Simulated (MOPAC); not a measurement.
## Run report: C2H7GeNS, frequency calculation (part 1 of 3)

The run: frequency calculation of C2H7GeNS. Method and program: AM1, closed shell (MOPAC 23.2.5).

The geometry was optimised with AM1.

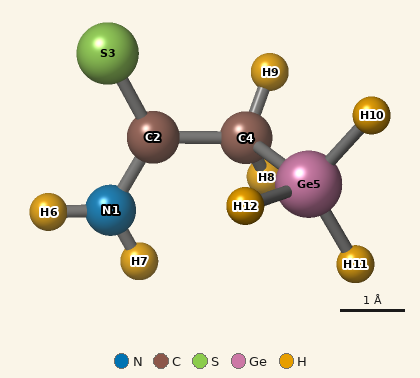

The input geometry (ball-and-stick view, seen at a tilt; atoms are numbered from 1 in the order of the input). Sticks mark near contacts.

## Input (input.mop)
```
AM1 FORCE AUX(PRECISION=9) THREADS=1


N -0.014143 1 0.003465 1 -0.075000 1
C 1.345187 1 -0.010354 1 -0.003212 1
S 2.216846 1 1.324015 1 0.080616 1
C 2.014452 1 -1.338663 1 -0.013933 1
Ge 2.067513 1 -2.144070 1 1.824107 1
H -0.490894 1 0.874439 1 -0.076691 1
H -0.540607 1 -0.830478 1 -0.155831 1
H 1.513491 1 -2.086662 1 -0.666563 1
H 3.079444 1 -1.231163 1 -0.317377 1
H 3.551825 1 -2.414219 1 2.158010 1
H 1.262238 1 -3.460384 1 1.759024 1
H 1.439372 1 -1.162869 1 2.839451 1
```

Machine: 1 thread of Arm Neoverse N1, 98 GiB of memory available, shared host.

Launched with:
```bash
mopac input.mop
```

## Output
```
MOPAC v23.2.5
AM1 CALCULATION RESULTS

 *  AM1        - The AM1 Hamiltonian to be used
 *  FORCE      - FORCE CALCULATION SPECIFIED
 *  THREADS=1  - MULTI-THREADING NOT USED
 *  AUX        - OUTPUT AUXILIARY INFORMATION
AM1 FORCE AUX(PRECISION=9) THREADS=1

   ATOM   CHEMICAL          X               Y               Z
  NUMBER   SYMBOL      (ANGSTROMS)     (ANGSTROMS)     (ANGSTROMS)

     1       N         -0.01414300  *   0.00346500  *  -0.07500000  *
     2       C          1.34518700  *  -0.01035400  *  -0.00321200  *
     3       S          2.21684600  *   1.32401500  *   0.08061600  *
     4       C          2.01445200  *  -1.33866300  *  -0.01393300  *
     5      Ge          2.06751300  *  -2.14407000  *   1.82410700  *
     6       H         -0.49089400  *   0.87443900  *  -0.07669100  *
     7       H         -0.54060700  *  -0.83047800  *  -0.15583100  *
     8       H          1.51349100  *  -2.08666200  *  -0.66656300  *
     9       H          3.07944400  *  -1.23116300  *  -0.31737700  *
    10       H          3.55182500  *  -2.41421900  *   2.15801000  *
    11       H          1.26223800  *  -3.46038400  *   1.75902400  *
    12       H          1.43937200  *  -1.16286900  *   2.83945100  *

          CARTESIAN COORDINATES

    NO.       ATOM           X           Y           Z

     1         N         -0.0141      0.0035     -0.0750
     2         C          1.3452     -0.0104     -0.0032
     3         S          2.2168      1.3240      0.0806
     4         C          2.0145     -1.3387     -0.0139
     5        Ge          2.0675     -2.1441      1.8241
     6         H         -0.4909      0.8744     -0.0767
     7         H         -0.5406     -0.8305     -0.1558
     8         H          1.5135     -2.0867     -0.6666
     9         H          3.0794     -1.2312     -0.3174
    10         H          3.5518     -2.4142      2.1580
    11         H          1.2622     -3.4604      1.7590
    12         H          1.4394     -1.1629      2.8395

           Empirical Formula: C2 H7 N S Ge  =    12 atoms

      MOLECULAR POINT GROUP   :   C1

      RHF CALCULATION, NO. OF DOUBLY OCCUPIED LEVELS = 15

          HEAT OF FORMATION =      31.258206 KCALS/MOLE

          CARTESIAN COORDINATE DERIVATIVES

   NUMBER  ATOM         X            Y            Z

     1       N     -0.022877    -0.016140    -0.005548
     2       C      0.008154     0.002690    -0.001455
     3       S      0.024735     0.026627    -0.003701
     4       C     -0.029216    -0.032336     0.002420
     5      Ge      0.002077     0.000441    -0.015318
     6       H     -0.019653    -0.010342     0.001293
     7       H      0.023044     0.022742     0.005403
     8       H      0.011006     0.011771     0.012081
     9       H      0.003437     0.003036    -0.011937
    10       H      0.017653    -0.006268     0.008879
    11       H     -0.004943    -0.013690    -0.002541
    12       H     -0.013416     0.011469     0.010424

 DIPOLE           X         Y         Z       TOTAL
 POINT-CHG.    -1.818    -2.697     0.911     3.377
 HYBRID        -1.228    -0.992    -0.625     1.698
 SUM           -3.046    -3.688     0.286     4.792

          GRADIENT NORM =   0.08706

          MOLECULAR WEIGHT =  149.73

          ROTATIONAL CONSTANTS IN CM(-1)

          A =    0.16507818   B =    0.03877829   C =    0.03455388

           PRINCIPAL MOMENTS OF INERTIA IN UNITS OF 10**(-40)*GRAM-CM**2

          A =      169.5727   B =      721.8666   C =      810.1189

          ORIENTATION OF MOLECULE IN FORCE CALCULATION

    NO.       ATOM         X         Y         Z

     1          N      -1.8853    0.8918   -0.9332
     2          C      -0.5240    0.8918   -0.9332
     3          S       0.3373    2.2355   -0.9332
     4          C       0.1573   -0.4305   -0.9421
     5         Ge       0.3154   -1.1825    0.9124
     6          H      -2.3702    1.7582   -0.9341
     7          H      -2.4068    0.0513   -0.9626
     8          H      -0.3698   -1.2011   -1.5460
     9          H       1.2036   -0.3225   -1.3045
    10          H       1.8179   -1.4302    1.1747
    11          H      -0.4788   -2.5071    0.9271
    12          H      -0.2683   -0.1782    1.9317

    FIRST DERIVATIVES WILL BE USED IN THE CALCULATION OF SECOND DERIVATIVES

          ESTIMATED TIME TO COMPLETE CALCULATION =        0.56 SECONDS

    FOR POINT-GROUP C1   THERE ARE   1 UNIQUE SYMMETRY FUNCTIONS.

 STEP:   1 TIME =     0.01 SECS, INTEGRAL =      0.01 TIME LEFT: 172799.98
 STEP:   2 TIME =     0.01 SECS, INTEGRAL =      0.02 TIME LEFT: 172799.98
 STEP:   3 TIME =     0.00 SECS, INTEGRAL =      0.02 TIME LEFT: 172799.97
 STEP:   4 TIME =     0.01 SECS, INTEGRAL =      0.03 TIME LEFT: 172799.96
 STEP:   5 TIME =     0.01 SECS, INTEGRAL =      0.04 TIME LEFT: 172799.96
 STEP:   6 TIME =     0.01 SECS, INTEGRAL =      0.04 TIME LEFT: 172799.95
 STEP:   7 TIME =     0.00 SECS, INTEGRAL =      0.05 TIME LEFT: 172799.95
 STEP:   8 TIME =     0.01 SECS, INTEGRAL =      0.05 TIME LEFT: 172799.94
 STEP:   9 TIME =     0.01 SECS, INTEGRAL =      0.06 TIME LEFT: 172799.93
 STEP:  10 TIME =     0.01 SECS, INTEGRAL =      0.07 TIME LEFT: 172799.92
 STEP:  11 TIME =     0.00 SECS, INTEGRAL =      0.07 TIME LEFT: 172799.92
 STEP:  12 TIME =     0.01 SECS, INTEGRAL =      0.08 TIME LEFT: 172799.91
 STEP:  13 TIME =     0.01 SECS, INTEGRAL =      0.09 TIME LEFT: 172799.90
 STEP:  14 TIME =     0.01 SECS, INTEGRAL =      0.10 TIME LEFT: 172799.89
 STEP:  15 TIME =     0.01 SECS, INTEGRAL =      0.11 TIME LEFT: 172799.89
 STEP:  16 TIME =     0.00 SECS, INTEGRAL =      0.11 TIME LEFT: 172799.88
 STEP:  17 TIME =     0.01 SECS, INTEGRAL =      0.12 TIME LEFT: 172799.88
 STEP:  18 TIME =     0.00 SECS, INTEGRAL =      0.12 TIME LEFT: 172799.87
 STEP:  19 TIME =     0.01 SECS, INTEGRAL =      0.13 TIME LEFT: 172799.86
 STEP:  20 TIME =     0.00 SECS, INTEGRAL =      0.13 TIME LEFT: 172799.86
 STEP:  21 TIME =     0.01 SECS, INTEGRAL =      0.14 TIME LEFT: 172799.85
 STEP:  22 TIME =     0.01 SECS, INTEGRAL =      0.15 TIME LEFT: 172799.84
 STEP:  23 TIME =     0.00 SECS, INTEGRAL =      0.15 TIME LEFT: 172799.84
 STEP:  24 TIME =     0.01 SECS, INTEGRAL =      0.16 TIME LEFT: 172799.83
 STEP:  25 TIME =     0.01 SECS, INTEGRAL =      0.17 TIME LEFT: 172799.82
 STEP:  26 TIME =     0.00 SECS, INTEGRAL =      0.17 TIME LEFT: 172799.82
 STEP:  27 TIME =     0.01 SECS, INTEGRAL =      0.18 TIME LEFT: 172799.81
 STEP:  28 TIME =     0.01 SECS, INTEGRAL =      0.19 TIME LEFT: 172799.80
 STEP:  29 TIME =     0.00 SECS, INTEGRAL =      0.19 TIME LEFT: 172799.80
 STEP:  30 TIME =     0.01 SECS, INTEGRAL =      0.20 TIME LEFT: 172799.79
 STEP:  31 TIME =     0.01 SECS, INTEGRAL =      0.21 TIME LEFT: 172799.79
 STEP:  32 TIME =     0.00 SECS, INTEGRAL =      0.21 TIME LEFT: 172799.78
 STEP:  33 TIME =     0.01 SECS, INTEGRAL =      0.22 TIME LEFT: 172799.77
 STEP:  34 TIME =     0.01 SECS, INTEGRAL =      0.23 TIME LEFT: 172799.77
 STEP:  35 TIME =     0.00 SECS, INTEGRAL =      0.23 TIME LEFT: 172799.76
 STEP:  36 TIME =     0.01 SECS, INTEGRAL =      0.24 TIME LEFT: 172799.75

(To convert to Hartree/Bohr^2, multiply by (10^(-21) x N x a0^2)/(4.184 x 627.51) =  0.0642)

           FORCE MATRIX IN MILLIDYNES/ANGSTROM

                  N  1       C  2       S  3       C  4      Ge  5       H  6
 ------------------------------------------------------------------------------
     N    1  18.682438
     C    2   8.038964  15.083673
     S    3   1.674769   3.808836   5.698632
     C    4   1.296324   4.589352   0.752397  12.616363
    Ge    5   0.034702   0.325643   0.037090   1.652937   6.284507
     H    6   6.176133   0.848618   0.059728   0.112060   0.005852   6.882216
     H    7   6.276543   0.793338   0.094479   0.036526   0.011034   0.598516
     H    8   0.091730   0.652059   0.043602   4.672198   0.308653   0.007831
     H    9   0.065935   0.693773   0.035629   4.694794   0.322137   0.015913
     H   10   0.005734   0.015255   0.002991   0.105369   2.207599   0.001120
     H   11   0.004187   0.014657   0.004652   0.107697   2.221131   0.000785
     H   12   0.004224   0.015687   0.005485   0.101762   2.212774   0.001687

                  H  7       H  8       H  9       H 10       H 11       H 12
 ------------------------------------------------------------------------------
     H    7   7.008886
     H    8   0.016917   5.411053
     H    9   0.004275   0.542638   5.401773
     H   10   0.002002   0.007331   0.018441   2.201601
     H   11   0.002136   0.018523   0.009500   0.092225   2.208445
     H   12   0.001730   0.009581   0.008378   0.090642   0.092664   2.199301

          HEAT OF FORMATION =      31.258206 KCALS/MOLE

          ZERO POINT ENERGY      51.267 KCAL/MOL

         NOTE: SYSTEM IS NOT A GROUND STATE, THEREFORE ZERO POINT
         ENERGY IS NOT MEANINGFULL. ZERO POINT ENERGY PRINTED
         DOES NOT INCLUDE THE  1 IMAGINARY FREQUENCIES

           NORMAL COORDINATE ANALYSIS (Total motion = 1 Angstrom)

   Root No.       1         2         3         4         5         6         7         8

                 1 A       2 A       3 A       4 A       5 A       6 A       7 A       8 A

                 -39.2      36.8     129.4     332.6     386.9     431.7     450.0     469.9

           1   -0.0069   -0.0227    0.0224    0.0546    0.0051   -0.0051   -0.0060   -0.0104
           2    0.0160    0.0183   -0.0671    0.0085   -0.0030    0.0485    0.0115   -0.0350
           3   -0.0030   -0.0650    0.0832    0.0074   -0.0711    0.0013    0.0011   -0.0004
           4   -0.0069   -0.0229    0.0225    0.0572    0.0023   -0.0062   -0.0070   -0.0086
           5   -0.0019   -0.0141   -0.0418   -0.0192   -0.0003   -0.0191    0.0007    0.0245
           6   -0.0006   -0.0133    0.0083   -0.0192    0.0162   -0.0057    0.0022    0.0253
           7    0.0100    0.0080    0.0111   -0.0287    0.0001   -0.0185   -0.0002    0.0183
           8   -0.0125   -0.0331   -0.0369    0.0457    0.0023   -0.0144   -0.0029    0.0125
           9    0.0066    0.0495    0.0324    0.0029    0.0057    0.0005   -0.0003   -0.0029
          10   -0.0246   -0.0527    0.0398   -0.0263   -0.0026    0.0265    0.0141   -0.0283
          11   -0.0110   -0.0292   -0.0314   -0.0670   -0.0045   -0.0024    0.0093    0.0076
          12   -0.0051   -0.0149   -0.0507   -0.0360    0.0025   -0.0123   -0.0027    0.0195
          13    0.0030    0.0149   -0.0198   -0.0022   -0.0003    0.0080   -0.0039    0.0044
          14    0.0041    0.0176    0.0415   -0.0064    0.0003   -0.0032   -0.0078   -0.0041
          15   -0.0011   -0.0019   -0.0240    0.0065   -0.0026    0.0017   -0.0013   -0.0055
          16    0.0045   -0.0020    0.0053    0.0811   -0.0068    0.0591    0.0041   -0.0693
          17    0.0224    0.0300   -0.0769    0.0246   -0.0105    0.0871    0.0177   -0.0705
          18    0.0021   -0.0627    0.1374    0.0348    0.1693    0.0227   -0.0065   -0.0980
          19   -0.0179   -0.0418    0.0377    0.0289   -0.0011   -0.0635   -0.0147    0.0447
          20    0.0229    0.0315   -0.0759    0.0258   -0.0218    0.0869    0.0176   -0.0704
          21   -0.0048   -0.1032    0.0566   -0.0274    0.6020   -0.0059   -0.0107   -0.0188
          22   -0.0467   -0.0919    0.0466   -0.1355   -0.0155    0.0553    0.0782   -0.0770
          23   -0.0092   -0.0352   -0.0263   -0.0520    0.0032   -0.0080    0.0270    0.0153
          24    0.0120    0.0273   -0.0610    0.0382    0.0029   -0.0276   -0.0772    0.0483
          25   -0.0304   -0.0656    0.0387   -0.0482   -0.0075    0.0290    0.0396   -0.0471
          26   -0.0280   -0.0591   -0.0153   -0.1690   -0.0074    0.0373    0.0581   -0.0202
          27   -0.0270   -0.0613   -0.0457   -0.1197   -0.0122    0.0046    0.0803   -0.0402
          28    0.0289    0.0175   -0.0315    0.0032   -0.0023   -0.0418    0.0374   -0.0253
          29    0.2504   -0.0520    0.0364    0.0324    0.0066   -0.0644    0.1586   -0.0024
          30    0.0847   -0.0831    0.0382    0.0128    0.0184    0.2297   -0.0774    0.1661
          31    0.2212   -0.0518   -0.0389    0.0079   -0.0087   -0.0961    0.0718   -0.0725
          32   -0.1274    0.0587    0.0534   -0.0115    0.0049    0.0591   -0.0506    0.0429
          33   -0.0562    0.0821    0.0135    0.1148    0.0260   -0.0253    0.2964    0.0631
          34   -0.2240    0.1248   -0.0407    0.0031   -0.0061   -0.0995    0.0712   -0.0721
          35   -0.1007    0.0747    0.0962    0.0620    0.0292    0.0747    0.1466    0.1073
          36   -0.0282    0.0048   -0.0892   -0.0575   -0.0348   -0.1377   -0.1103   -0.1607

   Root No.       9        10        11        12        13        14        15        16

                 9 A      10 A      11 A      12 A      13 A      14 A      15 A      16 A

                 486.4     536.0     624.1     650.7     656.2     675.2     728.6     829.6

           1   -0.0259    0.0126    0.0009    0.0002   -0.0029    0.0003   -0.0014   -0.0696
           2   -0.0215    0.0016    0.0003    0.0008    0.0003    0.0015   -0.0074   -0.0131
           3   -0.0086   -0.0397   -0.0047    0.0011   -0.0037   -0.0233   -0.0014   -0.0010
           4   -0.0250    0.0110    0.0008    0.0005   -0.0024    0.0006   -0.0033   -0.0598
           5    0.0302   -0.0100   -0.0003    0.0004    0.0013   -0.0002   -0.0147   -0.0814
           6   -0.0645    0.0760    0.0209   -0.0068    0.0191    0.1214    0.0115    0.0152
           7    0.0206   -0.0064   -0.0008   -0.0012    0.0007   -0.0020    0.0099    0.0409
           8    0.0101   -0.0036   -0.0011   -0.0024    0.0001   -0.0042    0.0198    0.0580
           9    0.0031   -0.0140   -0.0025    0.0008   -0.0020   -0.0130   -0.0013   -0.0010
          10   -0.0100   -0.0003    0.0016    0.0050    0.0033    0.0146   -0.0639    0.0489
          11    0.0300   -0.0116   -0.0002    0.0047    0.0019    0.0089   -0.0548   -0.0607
          12   -0.0769    0.0635   -0.0076    0.0038   -0.0137   -0.0981   -0.0086    0.0012
          13    0.0032   -0.0012   -0.0020   -0.0039   -0.0050   -0.0001    0.0049   -0.0022
          14   -0.0093    0.0042    0.0047   -0.0055    0.0020   -0.0030    0.0033    0.0006
          15    0.0200   -0.0122   -0.0100   -0.0013    0.0048    0.0135    0.0005   -0.0022
          16   -0.0819    0.0231    0.0020    0.0019   -0.0042    0.0036   -0.0036    0.0350
          17   -0.0548    0.0081    0.0010    0.0017   -0.0005    0.0033   -0.0088    0.0519
          18    0.3824    0.3865   -0.0073    0.0032   -0.0144   -0.0936    0.0011   -0.0083
          19    0.0182   -0.0002    0.0004   -0.0010   -0.0014    0.0014   -0.0023   -0.1852
          20   -0.0469    0.0160    0.0009    0.0016   -0.0005    0.0014   -0.0079    0.0593
          21   -0.0958   -0.2053   -0.0095    0.0024   -0.0072   -0.0341   -0.0030    0.0018
          22   -0.0025   -0.0165   -0.0068   -0.0179   -0.0132   -0.0344    0.1074    0.0965
          23    0.0146   -0.0022    0.0133   -0.0140    0.0092    0.0783    0.0687   -0.1835
          24   -0.0595    0.0615   -0.0181    0.0456   -0.0083   -0.1393   -0.3015    0.1197
          25   -0.0096   -0.0067   -0.0045   -0.0073   -0.0065   -0.0165    0.0484    0.0011
          26    0.0345   -0.0198    0.0060   -0.0102    0.0069    0.0518    0.0006    0.0610
          27   -0.0657    0.0380   -0.0238   -0.0327   -0.0372   -0.1636    0.3086   -0.1015
          28   -0.0068    0.0031   -0.0706    0.0136   -0.0462    0.0293   -0.0074    0.0033
          29   -0.0198    0.0189   -0.1004    0.2921   -0.2196    0.0787   -0.0057    0.0120
          30    0.0719   -0.0254    0.2882    0.1808    0.0270   -0.0735    0.0691   -0.0264
          31   -0.0156   -0.0065    0.0986   -0.0537    0.3062   -0.0810   -0.0181   -0.0001
          32    0.0014    0.0076   -0.0543    0.0213   -0.1865    0.0445    0.0183   -0.0016
          33    0.0303   -0.0090    0.2469   -0.1863   -0.1431   -0.0408   -0.0987    0.0053
          34   -0.0128   -0.0052    0.1099    0.3170    0.1301   -0.0204    0.0267    0.0043
          35    0.0009    0.0232   -0.1672    0.1076    0.1984   -0.0330    0.0007   -0.0159
          36    0.0013   -0.0348    0.2265    0.0719   -0.1104    0.0344    0.0154    0.0186

   Root No.      17        18        19        20        21        22        23        24

                17 A      18 A      19 A      20 A      21 A      22 A      23 A      24 A

                1081.4    1104.7    1158.5    1376.5    1411.9    1597.4    1708.8    1922.1
```

The MOPAC run behind this (12 atoms in its input) took 0.28 s (wall time) on one thread of Arm Neoverse N1. The machine was shared with other jobs.
